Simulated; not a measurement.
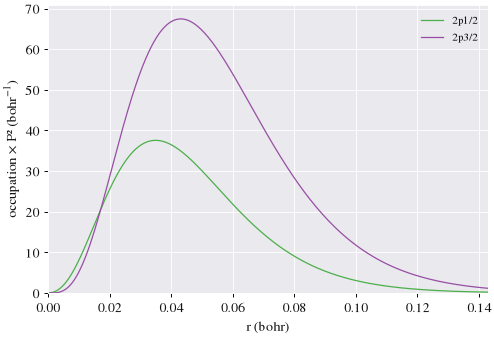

U⁸⁰⁺ (Z = 92, 12 electrons); electrons: [Ne] 3s2. Method: Dirac Kohn-Sham, PBE, spin-unpolarised, spherical densities, finite nucleus; computed with the in-house radial solver.

The plot shows the radial probability densities P² (large components) of 2p1/2 and 2p3/2, each times its occupation.

> What does the plot show?

2p1/2: outer maximum at 0.0344 bohr, ⟨r⟩ = 0.0451 bohr, 0 nodes, eigenvalue −28.59 keV; 2p3/2: outer maximum at 0.0431 bohr, ⟨r⟩ = 0.0550 bohr, 0 nodes, eigenvalue −24.65 keV.

The run behind this took 0.05 s (wall time) on one thread (processor not recorded).
